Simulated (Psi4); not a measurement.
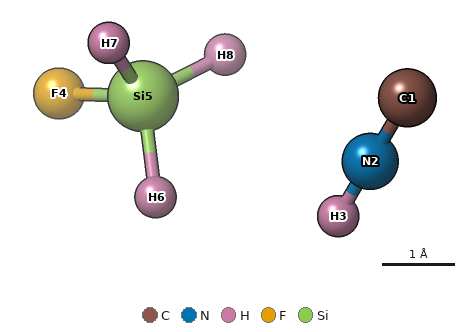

The structure (ball-and-stick view, seen at a tilt; atoms are numbered from 1 in the order of the input).

**Interaction calculation, with input and output: CH$_{4}$FNSi (part 1 of 2)**

- system: CH$_{4}$FNSi, SMILES [C-]#[NH+].F[SiH3]
- method: PBEh-3c/def2-mSVP, RKS (Psi4 1.11)

The geometry comes from this level: GFN2-xTB.

## Log
```
Psi4 1.11 release

  //>>>>>>>>>>>>>>>>>>>>>>>>>>>>>>>>>>>//
  //   ManyBody Setup: N-Body Levels 2 //
  //<<<<<<<<<<<<<<<<<<<<<<<<<<<<<<<<<<<//

    Model chemistry "(auto)" (§A):          3
        Number of 1-body computations:      2 (nocp: 2, cp: 0, vmfc_compute: 0)
        Number of 2-body computations:      1 (nocp: 1, cp: 0, vmfc_compute: 0)

    -----------------------------------------------------------------------
                               Psi4 1.11 release

    h
    h
    h

    -----------------------------------------------------------------------

    Memory:     1.5 GiB
    Threads:    1
                ecpint, einsums, f̶o̶r̶t̶e̶, gauxc, gcp, g̶d̶m̶a̶, geometric, g̶p̶u̶_̶d̶f̶c̶c̶,
                i̶n̶t̶e̶g̶r̶a̶t̶o̶r̶x̶x̶, i̶p̶i̶, libefp, m̶d̶i̶, m̶p̶2̶d̶, m̶r̶c̶c̶, ooo,
                o̶p̶e̶n̶f̶e̶r̶m̶i̶o̶n̶p̶s̶i̶4̶, pcmsolver, p̶s̶i̶4̶f̶o̶c̶k̶c̶i̶, p̶s̶i̶x̶a̶s̶,
                p̶y̶e̶i̶n̶s̶u̶m̶s̶, r̶e̶s̶p̶, s̶i̶m̶i̶n̶t̶, s̶n̶s̶m̶p̶2̶,
                v̶2̶r̶d̶m̶_̶c̶a̶s̶s̶c̶f̶

   => Loading Basis Set <=

    Name: DEF2-MSVP
    Role: ORBITAL
    Keyword: BASIS

   => PBEH3C: Empirical Dispersion <=

        s6 =       1.000000
        s8 =       0.000000
        a1 =       0.486000
        a2 =       4.500000

         ---------------------------------------------------------
                                   SCF
                              RKS Reference
                        1 Threads,   1525 MiB Core
         ---------------------------------------------------------

  ==> Geometry <==

    Molecular point group: c1
    Full point group: C1

    Geometry (in Bohr), charge = 0, multiplicity = 1:

       Center              X                  Y                   Z               Mass
    ------------   -----------------  -----------------  -----------------  -----------------
         C           -2.420928139324     1.995531891222    -4.705059004426    12.000000000000
         N           -1.279665840376     0.188802537194    -4.231304664774    14.003074004430
         H           -0.294740583788    -1.365723968130    -3.826978862971     1.007825032230

  Running in c1 symmetry.

  Rotational constants: A =      2.23000  B =      0.09295  C =      0.08923 [cm^-1]
  Rotational constants: A =  66853.60676  B =   2786.64361  C =   2675.13658 [MHz]
  Nuclear repulsion =   24.376153192047937

  Charge       = 0
  Multiplicity = 1
  Electrons    = 14
  Nalpha       = 7
  Nbeta        = 7

  ==> Algorithm <==

  SCF Algorithm Type is DF.
  DIIS enabled.
  MOM disabled.
  Fractional occupation disabled.
  Guess Type is SAD.
  Energy threshold   = 1.00e-06
  Density threshold  = 1.00e-06
  Integral threshold = 1.00e-12

  ==> Primary Basis <==

  Basis Set: DEF2-MSVP
    Blend: DEF2-MSVP
    Number of shells: 16
    Number of basis functions: 32
    Number of Cartesian functions: 34
    Spherical Harmonics?: true
    Max angular momentum: 2

  ==> DFT Potential <==

   => LibXC <=

    Version 7.1.2

   => Composite Functional: PBEH3C <=

    PBE Hybrid based 3C composite method with a small basis set, gCP and D3(BJ)

    Deriv               =              1
    GGA                 =           TRUE
    Meta                =          FALSE

    Exchange Hybrid     =           TRUE
    MP2 Hybrid          =          FALSE

   => Exchange Functionals <=

    0.5800     XC_GGA_X_PBE

   => Exact (HF) Exchange <=

    0.4200               HF

   => Correlation Functionals <=

    1.0000     XC_GGA_C_PBE

   => LibXC Density Thresholds  <==

    XC_GGA_C_PBE:  1.00E-12
    XC_GGA_X_PBE:  1.00E-15

   => Molecular Quadrature <=

    Radial Scheme          =       TREUTLER
    Pruning Scheme         =           NONE
    Nuclear Scheme         =       TREUTLER

    Blocking Scheme        =         OCTREE
    BS radius alpha        =              1
    Pruning alpha          =              1
    Radial Points          =             75
    Spherical Points       =            302
    Total Points           =          64744
    Total Blocks           =            547
    Max Points             =            256
    Max Functions          =             32
    Weights Tolerance      =       1.00E-15

   => Loading Basis Set <=

    Name: (DEF2-MSVP AUX)
    Role: JKFIT
    Keyword: DF_BASIS_SCF

  ==> Integral Setup <==

  DFHelper Memory: AOs need 0.002 GiB; user supplied 1.062 GiB.
  SCF_SUBTYPE=INCORE selected. In-core MEM_DF algorithm will be used.
  Using in-core AOs.

  ==> MemDFJK: Density-Fitted J/K Matrices <==

    J tasked:                   Yes
    K tasked:                   Yes
    wK tasked:                   No
    Memory [MiB]:              1087
    Algorithm:                 Core
    Schwarz Cutoff:           1E-12
    Mask sparsity (%):       0.1953
    Fitting Condition:        1E-10

   => Auxiliary Basis Set <=

  Basis Set: (DEF2-MSVP AUX)
    Blend: DEF2-UNIVERSAL-JKFIT
    Number of shells: 56
    Number of basis functions: 170
    Number of Cartesian functions: 202
    Spherical Harmonics?: true
    Max angular momentum: 4

  Cached 100.0% of DFT collocation blocks in 0.056 [GiB].

  Minimum eigenvalue in the overlap matrix is 1.0052529261E-02.
  Reciprocal condition number of the overlap matrix is 2.6853926167E-03.
    Using symmetric orthogonalization.

  ==> Pre-Iterations <==

  SCF Guess: Superposition of Atomic Densities via on-the-fly atomic UHF (no occupation information).

   -------------------------
    Irrep   Nso     Nmo
   -------------------------
     A         32      32
   -------------------------
    Total      32      32
   -------------------------

  ==> Iterations <==

                           Total Energy        Delta E     RMS |[F,P]|

   @DF-RKS iter SAD:   -92.62185603637559   -9.26219e+01   0.00000e+00
   @DF-RKS iter   1:   -93.12400636583419   -5.02150e-01   1.11472e-02 ADIIS/DIIS
   @DF-RKS iter   2:   -93.15448936332537   -3.04830e-02   8.27394e-03 ADIIS/DIIS
   @DF-RKS iter   3:   -93.18141479622716   -2.69254e-02   2.40672e-03 ADIIS/DIIS
   @DF-RKS iter   4:   -93.18403608559207   -2.62129e-03   1.62942e-04 ADIIS/DIIS
   @DF-RKS iter   5:   -93.18404740641721   -1.13208e-05   1.94990e-05 DIIS
   @DF-RKS iter   6:   -93.18404761050826   -2.04091e-07   1.27839e-06 DIIS
   @DF-RKS iter   7:   -93.18404761225247   -1.74421e-09   1.79179e-07 DIIS
  Energy and wave function converged.

  ==> Post-Iterations <==

   Electrons on quadrature grid:
      Ntotal   =   14.0000001537 ; deviation = 1.537e-07

    Orbital Energies [Eh]
    ---------------------

    Doubly Occupied:

       1A    -14.678880     2A    -10.496086     3A     -1.052646
       4A     -0.740035     5A     -0.433111     6A     -0.433111
       7A     -0.369348

    Virtual:

       8A      0.064148     9A      0.064149    10A      0.119890
      11A      0.337104    12A      0.548979    13A      0.548979
      14A      0.614945    15A      0.711192    16A      0.823872
      17A      0.823872    18A      1.023227    19A      1.302732
      20A      1.518320    21A      1.557341    22A      1.557341
      23A      1.581087    24A      1.581110    25A      2.007221
      26A      2.007221    27A      2.531009    28A      2.606004
      29A      2.606007    30A      3.244803    31A     13.523525
      32A     19.201335

    Final Occupation by Irrep:
              A
    DOCC [     7 ]
    NA   [     7 ]
    NB   [     7 ]

  @DF-RKS Final Energy:   -93.18404761225247

   => Energetics <=

    Nuclear Repulsion Energy =             24.3761531920479371
    One-Electron Energy =                -173.5330977900138123
    Two-Electron Energy =                  63.3068078729780197
    DFT Exchange-Correlation Energy =      -7.3347757683001316
    Empirical Dispersion Energy =           0.0008648810355294
    VV10 Nonlocal Energy =                  0.0000000000000000
    Total Energy =                        -93.1840476122524706

Computation Completed

Properties will be evaluated at   0.000000,   0.000000,   0.000000 [a0]

Properties computed using the SCF density matrix

 Multipole Moments:

 ------------------------------------------------------------------------------------
     Multipole            Electronic (a.u.)      Nuclear  (a.u.)        Total (a.u.)
 ------------------------------------------------------------------------------------

 L = 1.  Multiply by 2.5417464519 to convert [e a0] to [Debye]
 Dipole X            :         24.4094397          -23.7779703            0.6314694
 Dipole Y            :        -12.9266789           11.9290851           -0.9975938
 Dipole Z            :         61.9365915          -61.6764655            0.2601259
 Magnitude           :                                                    1.2089716

 ------------------------------------------------------------------------------------

	total time  =          2 seconds =       0.03 minutes

    Psi4 run time: 0:00:01.91

    -----------------------------------------------------------------------
                               Psi4 1.11 release

    h
    h
    h

    -----------------------------------------------------------------------

    Memory:     1.5 GiB
    Threads:    1
                ecpint, einsums, f̶o̶r̶t̶e̶, gauxc, gcp, g̶d̶m̶a̶, geometric, g̶p̶u̶_̶d̶f̶c̶c̶,
                i̶n̶t̶e̶g̶r̶a̶t̶o̶r̶x̶x̶, i̶p̶i̶, libefp, m̶d̶i̶, m̶p̶2̶d̶, m̶r̶c̶c̶, ooo,
                o̶p̶e̶n̶f̶e̶r̶m̶i̶o̶n̶p̶s̶i̶4̶, pcmsolver, p̶s̶i̶4̶f̶o̶c̶k̶c̶i̶, p̶s̶i̶x̶a̶s̶,
                p̶y̶e̶i̶n̶s̶u̶m̶s̶, r̶e̶s̶p̶, s̶i̶m̶i̶n̶t̶, s̶n̶s̶m̶p̶2̶,
                v̶2̶r̶d̶m̶_̶c̶a̶s̶s̶c̶f̶

  ==> Geometry <==

    Molecular point group: c1
    Full point group: C1

    Geometry (in Bohr), charge = 0, multiplicity = 1:

       Center              X                  Y                   Z               Mass
    ------------   -----------------  -----------------  -----------------  -----------------
         F            1.364665721499    -1.243137434371     5.137541725498    18.998403162730
         SI           0.754510950112    -0.080086593197     2.404600905600    27.976926534650
         H            2.176983393789    -1.674165066327     0.662178931622     1.007825032230
         H            1.662259791737     2.507439801348     2.468001217109     1.007825032230
         H           -1.963104190909    -0.328642270478     2.091019752342     1.007825032230

  Running in c1 symmetry.

  Rotational constants: A =      2.21683  B =      0.07929  C =      0.07867 [cm^-1]
  Rotational constants: A =  66459.02123  B =   2377.15219  C =   2358.60923 [MHz]
  Nuclear repulsion =   63.362351040916067

  Charge       = 0
  Multiplicity = 1
  Electrons    = 26
  Nalpha       = 13
  Nbeta        = 13

  ==> Primary Basis <==

  Basis Set: DEF2-MSVP
    Blend: DEF2-MSVP
    Number of shells: 21
    Number of basis functions: 39
    Number of Cartesian functions: 41
    Spherical Harmonics?: true
    Max angular momentum: 2

   => Molecular Quadrature <=

    Radial Scheme          =       TREUTLER
    Pruning Scheme         =           NONE
    Nuclear Scheme         =       TREUTLER

    Blocking Scheme        =         OCTREE
    BS radius alpha        =              1
    Pruning alpha          =              1
    Radial Points          =             75
    Spherical Points       =            302
    Total Points           =         109083
    Total Blocks           =            880
    Max Points             =            256
    Max Functions          =             39
    Weights Tolerance      =       1.00E-15

  ==> Integral Setup <==

  DFHelper Memory: AOs need 0.004 GiB; user supplied 1.007 GiB.
  SCF_SUBTYPE=INCORE selected. In-core MEM_DF algorithm will be used.
  Using in-core AOs.

  ==> MemDFJK: Density-Fitted J/K Matrices <==
```

The Psi4 run behind this (8 atoms in its input) took 14 s on one thread of Intel Xeon Platinum 8259CL (Skylake/Cascade Lake). Command: `psi4 -i calc.inp -o calc.out -n 1`. The host was shared with other jobs, which can slow a run.
